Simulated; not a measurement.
# Simulated STM of honeycomb PAs, 3 layers, AA', part 3 of 3

What would an STM show on honeycomb PAs, 3 layers, AA' at several biases?

Plane-wave DFT, PBE-D3(BJ), built-in PAW (the session's first sound run).

So far. Step 2 (Relaxation): The lattice constant a goes from 3.440 to 3.420 Å. Step 3 (Band densities for the images): Over the biases and setpoints the corrugation runs from 0.017 to 0.40 Å.

## Step 4: Varying the input

Level of this step: plane-wave DFT, PBE-D3(BJ), built-in PAW; Tersoff-Hamann images.

A run with a changed input: it repeats the earlier run that gave the images with kpoints.mp_grid.grid from [24, 24, 1] to [5, 5, 1]; its output block differs too.

File input.yaml:

```yaml
crystal:
  lattice:
    - [3.4201057741, 0.0, 0.0]
    - [-1.7100528871, 2.961898484, 0.0]
    - [0.0, 0.0, 28.7199605408]
  atoms:
    - { symbol: As, position: [0.6666666667, 0.3333333333, 0.2959614094] }
    - { symbol: P, position: [0.3333333333, 0.6666666667, 0.3420708239] }
    - { symbol: As, position: [0.3333333333, 0.6666666667, 0.4769748756] }
    - { symbol: P, position: [0.6666666667, 0.3333333333, 0.5230987117] }
    - { symbol: As, position: [0.6666666667, 0.3333333333, 0.6579025085] }
    - { symbol: P, position: [0.3333333333, 0.6666666667, 0.7040385906] }
kpoints:
  mp_grid: { grid: [5, 5, 1] }
hamiltonian:
  xc: pbe
  dispersion: d3bj
scf:
  occupations: { method: fermi_dirac, width: 0.05 }
  convergence: { dr2_threshold: 1.0e-09 }
  n_extra_bands: 13
efield:
  axis: 3
  dipole_correction: true
  ramp_position: 0.97
  ramp_width: 0.06
output:
  band_densities: [{ e_range: [-1.5, 0] }, { e_range: [0, 1.5] }]
  write_potential: true
  write_density: true
  volumetric_format: npy
```

The run is started by

```sh
dft run input.yaml --threads 2 --pin off --max-ram 3072MiB --backend cpu --events-out ev --progress --plain --runs-dir out
```

Numbers of over 12 decimals in the logs are rounded to 6 here.

The log of the run:

```text
[...]
Crystal: 6 atoms, lattice volume = 290.933 Å³
Basis set: ecut = 420 eV, 5675 PW (Γ)
Bands: 43, of which v1, the nominal top of the filled ones, is band 30 counted from 1 (29 counted from 0)
Symmetry: 6 space group operations
[...]
k-points: 5 of 25 (time reversal used)
[...]
SCF iter   1: F=—  HF=-16836.482386 eV  |F-HF|=—  |Δ(HF+E_count)|=         —  Δρ=1.72e-3  dr2=8.86e-2  ethr=1.77e-3  p=0.014 e·Å  D=8.70e-3 V/Å  ΔV_dip=-0.25 eV  dr2_dipole=7.56e-2  V_vac-E_F(+/−)=4.62/4.87 eV  ⟨swp⟩=8.8  Hψ=1090  notcnv=0  defer=6
[...]
SCF iter  12: F=-16836.461334 eV  HF=-16836.461334 eV  |F-HF|=5.02e-10  |Δ(HF+E_count)|=   1.27e-9  Δρ=2.54e-7  dr2=5.84e-10  ethr=1.67e-12  p=-0.081 e·Å  D=-5.01e-2 V/Å  ΔV_dip=1.44 eV  dr2_dipole=1.77e-10  V_vac-E_F(+/−)=5.52/4.08 eV  ⟨swp⟩=13.8  Hψ=930  notcnv=0
SCF 1 converged in 12 iterations: F = -16836.461334 eV  dr2 = 5.84e-10
[...]
SCF converged after 12 iterations
Free energy (F): -16836.461334 eV
[...]
Internal energy: -16836.461241 eV  (E = F + TS)
E sigma→0 (E₀):  -16836.461287 eV
Entropy (-TS):   -0.000093 eV (-0.015 meV/atom)
Fermi energy:    1.011408 eV
Dipole field:    D = -0.050132 V/Å  (p = -0.080602 e·Å, saw-weighted, corrected)
Work function:   Φ+ = 5.5189 eV   Φ− = 4.0792 eV
[...]
--- Band table (eV; the first three rows and the last of 5) ---
  k-point 0: bands = [... 26 lower, 0.1015, 0.4231, 0.5867, 0.5867, 2.5139, 3.0551, 3.4139, 3.4139, ... 9 higher]
  k-point 1: bands = [... 26 lower, -0.8540, -0.3688, -0.2170, 0.5638, 1.9615, 2.4545, 2.9515, 4.3367, ... 9 higher]
  k-point 2: bands = [... 26 lower, -1.5173, -1.3355, -0.9835, -0.4183, 1.4374, 1.9684, 2.5167, 3.0406, ... 9 higher]
  k-point 4: bands = [... 26 lower, -2.0128, -1.8679, -1.4258, -0.8947, 2.0777, 2.6050, 3.1743, 3.9598, ... 9 higher]
--- Band densities, each state counted as filled ---
  window                                       electrons  max residual (eV)  cut levels
  e_range: [-1.5, 0]                            3.520000             4.6e-6           0
  e_range: [0, 1.5]                             2.400000             5.0e-5           0
```

Wall time 2.1 s (2 threads of Intel Xeon 6975P-C (Granite Rapids), shared host); peak memory 0.53 GiB.

```csv
quantity,this run,earlier run,difference
dipole along the normal (e·Å),-0.08060,-0.08010,-5.0e-4
decay constant at -1.5 V (Å⁻¹),1.313,1.310,0.0034
"corrugation at -1.5 V, setpoint from 3 Å (Å)",0.3629,0.3499,0.013
decay constant at +1.5 V (Å⁻¹),1.259,1.220,0.038
"corrugation at +1.5 V, setpoint from 3 Å (Å)",0.1409,0.1065,0.034
```

What moves beyond 0.01 in its unit (for the dipole 0.5 % and 5e-5 e·Å, for corrugations under 0.1 Å a tenth of their size): decay constant at +1.5 V (+0.0383 Å⁻¹), corrugation at +1.5 V, setpoint from 3 Å (+0.0344 Å), corrugation at -1.5 V, setpoint from 3 Å (+0.0131 Å) and dipole along the normal (-0.000503 e·Å).

The change shows in the results, which are not taken further.

## Step 5: Varying the input: scf.n_extra_bands = 16

Another changed input: it repeats the earlier run that gave the images with scf.n_extra_bands from 13 to 16; its output block differs too.

input.yaml: that of step 4 with these lines changed.

```diff
@@ -13,3 +13,3 @@
 kpoints:
-  mp_grid: { grid: [5, 5, 1] }
+  mp_grid: { grid: [24, 24, 1] }
 hamiltonian:
@@ -20,3 +20,3 @@
   convergence: { dr2_threshold: 1.0e-09 }
-  n_extra_bands: 13
+  n_extra_bands: 16
 efield:
```

The log of the run:

```text
[...]
Crystal: 6 atoms, lattice volume = 290.933 Å³
Basis set: ecut = 420 eV, 5675 PW (Γ)
Bands: 46, of which v1, the nominal top of the filled ones, is band 30 counted from 1 (29 counted from 0)
Symmetry: 6 space group operations
[...]
k-points: 61 of 576 (time reversal used)
[...]
SCF iter   1: F=—  HF=-16836.659087 eV  |F-HF|=—  |Δ(HF+E_count)|=         —  Δρ=1.62e-3  dr2=8.13e-2  ethr=1.77e-3  p=0.014 e·Å  D=8.70e-3 V/Å  ΔV_dip=-0.25 eV  dr2_dipole=7.07e-2  V_vac-E_F(+/−)=4.62/4.87 eV  ⟨swp⟩=8.5  Hψ=14769  notcnv=0  defer=165
[...]
SCF iter  12: F=-16836.638578 eV  HF=-16836.638578 eV  |F-HF|=5.06e-10  |Δ(HF+E_count)|=  8.88e-10  Δρ=2.74e-7  dr2=6.22e-10  ethr=1.67e-12  p=-0.080 e·Å  D=-4.98e-2 V/Å  ΔV_dip=1.43 eV  dr2_dipole=1.92e-10  V_vac-E_F(+/−)=5.53/4.10 eV  ⟨swp⟩=14.2  Hψ=13299  notcnv=0
SCF 1 converged in 12 iterations: F = -16836.638578 eV  dr2 = 6.22e-10
[...]
SCF converged after 12 iterations
Free energy (F): -16836.638578 eV
[...]
Internal energy: -16836.638520 eV  (E = F + TS)
E sigma→0 (E₀):  -16836.638549 eV
Entropy (-TS):   -0.000058 eV (-0.010 meV/atom)
Fermi energy:    0.994197 eV
Dipole field:    D = -0.049834 V/Å  (p = -0.080123 e·Å, saw-weighted, corrected)
Work function:   Φ+ = 5.5328 eV   Φ− = 4.1015 eV
[...]
--- Band table (eV; the first three rows and the last of 61) ---
  k-point 0: bands = [... 26 lower, 0.0893, 0.4138, 0.5690, 0.5690, 2.5071, 3.0461, 3.4067, 3.4067, ... 12 higher]
  k-point 1: bands = [... 26 lower, 0.0272, 0.2852, 0.4408, 0.5070, 2.7081, 3.2386, 3.3854, 3.4764, ... 12 higher]
  k-point 2: bands = [... 26 lower, -0.3123, -0.1417, 0.3381, 0.4672, 2.8412, 3.3253, 3.5894, 3.6623, ... 12 higher]
  k-point 60: bands = [... 26 lower, -1.9818, -1.7696, -1.3397, -1.2875, 1.5640, 2.0746, 2.6309, 4.3695, ... 12 higher]
--- Band densities, each state counted as filled ---
  window                                       electrons  max residual (eV)  cut levels
  e_range: [-1.5, 0]                            2.840278             4.5e-6           0
  e_range: [0, 1.5]                             2.347222             1.2e-4           0
```

Wall time 22 s (2 threads); peak memory 1.1 GiB.

This step gave:

```yaml
dipole_along_the_normal: -0.08012 e·Å
```

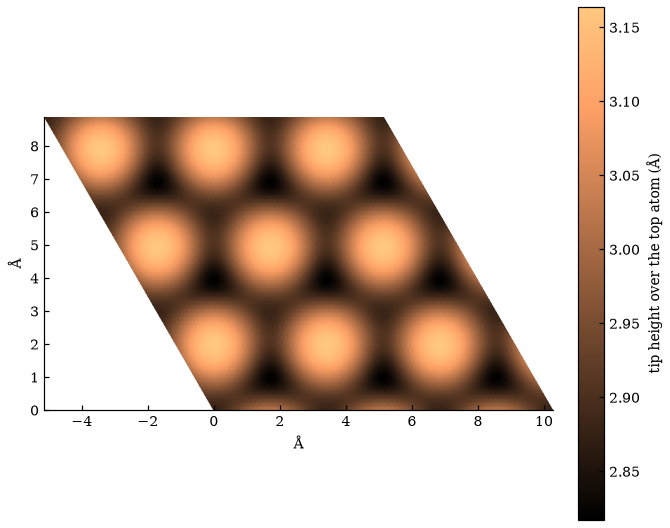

Tip height over the top atom over a1 and a2. Constant current at the density 2.885e-04 e/Å^3, sample bias -1.5 V. The cell is repeated, with its origin at the lower left corner.

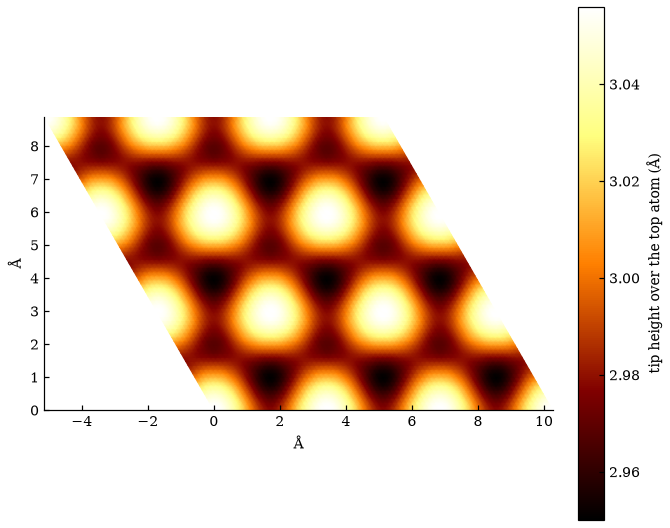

Tip height over the top atom over a1 and a2. Constant current at the density 2.614e-05 e/Å^3, sample bias +1.5 V. The cell is repeated, with its origin at the lower left corner.

```csv
quantity,this run,earlier run,difference
dipole along the normal (e·Å),-0.08012,-0.08010,-2.3e-5
decay constant at -1.5 V (Å⁻¹),1.310,1.310,1.1e-5
"corrugation at -1.5 V, setpoint from 3 Å (Å)",0.3499,0.3499,-6.9e-7
decay constant at +1.5 V (Å⁻¹),1.220,1.220,2.0e-6
"corrugation at +1.5 V, setpoint from 3 Å (Å)",0.1065,0.1065,-4.1e-6
```

Nothing in the table moves by 0.01 in its unit (for the dipole 0.5 % and 5e-5 e·Å). The run took 12 SCF cycles against 11.

## Step 6: Outcome

```json
{
  "filled states, sample bias -1 V, setpoint the mean density at 3 Å": "corrugation 0.32 Å, highest over P",
  "filled states, sample bias -1 V, setpoint the mean density at 5 Å": "corrugation 0.055 Å, highest over P",
  "filled states, sample bias -1.5 V, setpoint the mean density at 3 Å": "corrugation 0.35 Å, highest over P",
  "filled states, sample bias -1.5 V, setpoint the mean density at 5 Å": "corrugation 0.062 Å, highest over P",
  "filled states, sample bias -2.5 V, setpoint the mean density at 3 Å": "corrugation 0.40 Å, highest over P",
  "filled states, sample bias -2.5 V, setpoint the mean density at 5 Å": "corrugation 0.073 Å, highest over P",
  "empty states, sample bias +1 V, setpoint the mean density at 3 Å": "corrugation 0.15 Å, highest 2.0 Å off the nearest upper atom (P)",
  "empty states, sample bias +1 V, setpoint the mean density at 5 Å": "corrugation 0.064 Å, highest 2.0 Å off the nearest upper atom (P)",
  "empty states, sample bias +1.5 V, setpoint the mean density at 3 Å": "corrugation 0.11 Å, highest 2.0 Å off the nearest upper atom (P)",
  "empty states, sample bias +1.5 V, setpoint the mean density at 5 Å": "corrugation 0.037 Å, highest 2.0 Å off the nearest upper atom (P)",
  "empty states, sample bias +2.5 V, setpoint the mean density at 3 Å": "corrugation 0.094 Å, highest 2.0 Å off the nearest upper atom (P)",
  "empty states, sample bias +2.5 V, setpoint the mean density at 5 Å": "corrugation 0.017 Å, highest 2.0 Å off the nearest upper atom (P)"
}
```

The bright spots lie over P in the filled states and over a site between the upper atoms in the empty states, with corrugations from 0.017 to 0.40 Å. Between 3 and 5 Å the density falls as exp(−2κz) with κ from 1.14 to 1.33 Å⁻¹, so the current drops by a factor of 9.9 to 14 per ångström. Biases count from the Fermi level of the run, which lies in the gap, so windows that don't reach a band edge give no image. The Tersoff-Hamann model takes an s-wave tip and leaves out forces between tip and sample. Spin-orbit coupling is left out.

[Logs are printed without paths, hosts, clocks, repeated set-up lines and the standing remarks that a program may print on its own settings, such as how far it seeks lower states.]

[Hosts, paths, dates, database ids (printed as entryN), source tags and the programs' standing remarks are cut or masked in the printed files.]
